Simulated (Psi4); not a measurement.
# BNH4 (SMILES BN) at PBE/6-31G(d) (spherical functions, sweep point 4)

Aim: the vertical singlet–triplet gap of BNH4 at PBE/6-31G* (spherical functions, sweep point 4), from 2 runs. The job is set up through a Python script.

Program for the calculation: Psi4 1.11.

13 further runs of the same task are left out: 6 that didn't finish, 7 set aside as unsound or not needed.

## Step 1: Starting point

BNH4: 6 atoms, total charge 0, spin state singlet. SMILES: `BN`. The shape is that of a PBE0-D4/def2-TZVP optimisation.

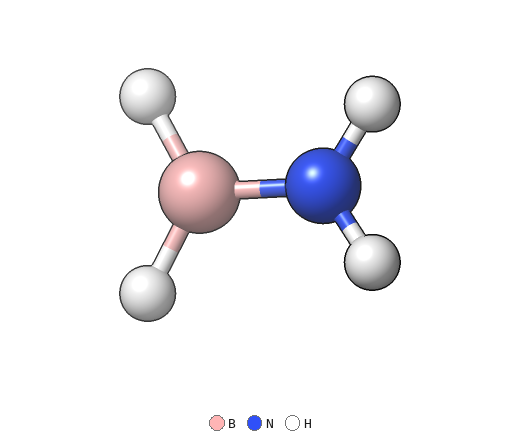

Viewed from a chosen angle; boron pink, nitrogen blue, hydrogen white.

## Step 2: The energy at PBE/6-31G(d) (spherical functions, sweep point 4)

Contents of calc.py:

```python
import psi4

psi4.set_memory(1600000000)
psi4.set_num_threads(1)
psi4.set_output_file('run.log', False)

geom = psi4.geometry("""
0 1
B     -0.24226289    -1.28425787    -0.04837699
N      0.27608899     1.28010048     0.02040904
H      0.42670016    -2.58514534     1.67713194
H     -1.34548500    -2.13293388    -1.83152256
H     -0.22979070     2.48253321    -1.36211459
H      1.19430691     2.11913888     1.45754576
units bohr
symmetry c1
""")

options = {'basis': '6-31G*', 'puream': True, 'scf_type': 'pk', 'dft_radial_points': 50, 'dft_spherical_points': 194}
psi4.set_options(options)

e = psi4.energy('PBE', molecule=geom)
print('E =', round(e, 9))
for k, v in sorted(psi4.core.scalar_variables().items()):
    print(f'{k:45s} {v:18.10f}')
```

Run with:

```console
$ python calc.py
```

run.log:

```text
[...]
  Running in c1 symmetry.
[...]
  Nuclear repulsion =   32.316093054913715
[...]
  Multiplicity = 1
[...]
  Nalpha       = 8
  Nbeta        = 8
[...]
    Number of basis functions: 36
[...]
   @RKS iter   1:   -81.64035836847118   -1.91969e-01   2.07103e-02 ADIIS/DIIS
[...]
   @RKS iter   8:   -81.90637765948281   -3.87070e-09   2.80298e-07 DIIS
[...]
    Orbital Energies [Eh]
    ---------------------
    Doubly Occupied:
       1A    -13.996160     2A     -6.474250     3A     -0.790002
       4A     -0.463474     5A     -0.461928     6A     -0.333650
       7A     -0.265206     8A     -0.254276
[...]
  @RKS Final Energy:   -81.90637765948281
   => Energetics <=
    Nuclear Repulsion Energy =             32.3160930549137149
    One-Electron Energy =                -173.5228892171780331
    Two-Electron Energy =                  71.6634652154812386
    DFT Exchange-Correlation Energy =     -12.3630467126997452
    Empirical Dispersion Energy =           0.0000000000000000
    VV10 Nonlocal Energy =                  0.0000000000000000
    Total Energy =                        -81.9063776594828141
[...]
 Multipole Moments:
 ------------------------------------------------------------------------------------
     Multipole            Electronic (a.u.)      Nuclear  (a.u.)        Total (a.u.)
 ------------------------------------------------------------------------------------
 L = 1.  Multiply by 2.5417464519 to convert [e a0] to [Debye]
 Dipole X            :          0.0948089            0.0811556            0.1759645
 Dipole Y            :          0.4694433            0.4016450            0.8710883
 Dipole Z            :          0.0126234            0.0107185            0.0233419
 Magnitude           :                                                    0.8889900
[...]
```

On the terminal:

```text
E = -81.906377659
CURRENT ENERGY                                    -81.9063776595
CURRENT REFERENCE ENERGY                          -81.9063776595
DD SOLVATION ENERGY                                 0.0000000000
DFT FUNCTIONAL TOTAL ENERGY                       -81.9063776595
DFT TOTAL ENERGY                                  -81.9063776595
DFT VV10 ENERGY                                     0.0000000000
DFT XC ENERGY                                     -12.3630467127
GRID ELECTRONS ALPHA                                7.9999625958
GRID ELECTRONS BETA                                 7.9999625958
GRID ELECTRONS TOTAL                               15.9999251915
NUCLEAR REPULSION ENERGY                           32.3160930549
ONE-ELECTRON ENERGY                              -173.5228892172
PCM POLARIZATION ENERGY                             0.0000000000
PE ENERGY                                           0.0000000000
SCF ITERATION ENERGY                              -81.9063776595
SCF ITERATIONS                                      8.0000000000
SCF TOTAL ENERGY                                  -81.9063776595
TWO-ELECTRON ENERGY                                71.6634652155
XC GRID RADIAL POINTS                              50.0000000000
XC GRID SPHERICAL POINTS                          194.0000000000
XC GRID TOTAL POINTS                            56681.0000000000
```

Wall time 2.5 s (1 thread of AMD EPYC 7R43 (Zen 3), shared host); peak memory 0.25 GiB.

## Step 3: The triplet

Contents of calc.py:

```python
import psi4

psi4.set_memory(1600000000)
psi4.set_num_threads(1)
psi4.set_output_file('run.log', False)

m = psi4.geometry("""
0 3
B     -0.24226289    -1.28425787    -0.04837699
N      0.27608899     1.28010048     0.02040904
H      0.42670016    -2.58514534     1.67713194
H     -1.34548500    -2.13293388    -1.83152256
H     -0.22979070     2.48253321    -1.36211459
H      1.19430691     2.11913888     1.45754576
units au
symmetry c1
""")

psi4.set_options(dict(reference='uks', puream=True, scf_type='pk', dft_radial_points=50, dft_spherical_points=194, maxiter=150))

energy_value, wavefunction = psi4.energy("pbe/6-31G*", return_wfn=True)
print('E =', round(energy_value, 9))
```

Run with:

```console
$ python calc.py
```

run.log:

```text
[...]
  Running in c1 symmetry.
[...]
  Nuclear repulsion =   32.316093054913715
[...]
  Multiplicity = 3
[...]
  Nalpha       = 9
  Nbeta        = 7
[...]
    Number of basis functions: 36
[...]
   @UKS iter   1:   -81.33312258043449    1.15267e-01   2.26783e-02 DIIS/ADIIS
[...]
   @UKS iter 123:   -81.67721930399867   -1.20883e-08   2.79292e-07 DIIS
[...]
   @S^2 Observed:                2.003163603E+00
[...]
    Orbital Energies [Eh]
    ---------------------
    Alpha Occupied:
       1A    -14.052329     2A     -6.447398     3A     -0.847239
       4A     -0.508287     5A     -0.498944     6A     -0.348037
       7A     -0.323690     8A     -0.282429     9A     -0.036516
    Alpha Virtual:
      10A      0.029748    11A      0.080529    12A      0.159899
      13A      0.205302    14A      0.213840    15A      0.404248
      16A      0.412467    17A      0.444628    18A      0.522711
      19A      0.634622    20A      0.651759    21A      0.767176
      22A      0.805822    23A      0.865739    24A      0.889137
      25A      1.104143    26A      1.159317    27A      1.164032
[...]
  @UKS Final Energy:   -81.67721930399867
   => Energetics <=
    Nuclear Repulsion Energy =             32.3160930549137149
    One-Electron Energy =                -172.9729000366427840
    Two-Electron Energy =                  71.3213317918826704
    DFT Exchange-Correlation Energy =     -12.3417441141522843
    Empirical Dispersion Energy =           0.0000000000000000
    VV10 Nonlocal Energy =                  0.0000000000000000
    Total Energy =                        -81.6772193039986689
[...]
 Multipole Moments:
 ------------------------------------------------------------------------------------
     Multipole            Electronic (a.u.)      Nuclear  (a.u.)        Total (a.u.)
 ------------------------------------------------------------------------------------
 L = 1.  Multiply by 2.5417464519 to convert [e a0] to [Debye]
 Dipole X            :          0.2160994            0.0811556            0.2972550
 Dipole Y            :          1.0690853            0.4016450            1.4707303
 Dipole Z            :          0.0286949            0.0107185            0.0394134
 Magnitude           :                                                    1.5009869
[...]
```

Standard output:

```text
E = -81.677219304
```

Wall time 17 s (1 thread of AMD EPYC 7R43 (Zen 3), shared host); peak memory 0.25 GiB.

## Step 4: What came out

At PBE/6-31G* (spherical functions, sweep point 4):

```
                                        quantity         value
                           singlet: total energy  -81.90638 Eh
                          singlet: dipole moment        2.26 D
                            singlet: HOMO energy      -6.92 eV
                            singlet: LUMO energy      -0.14 eV
                          singlet: HOMO–LUMO gap       6.78 eV
                           triplet: total energy  -81.67722 Eh
                          triplet: dipole moment        3.82 D
     triplet: HOMO energy (highest over α and β)      -0.99 eV
                                   triplet: ⟨S²⟩         2.003
vertical energy of the triplet above the singlet      6.236 eV
```

What this shows: At this shape the triplet lies 6.24 eV (602 kJ/mol) above the singlet.
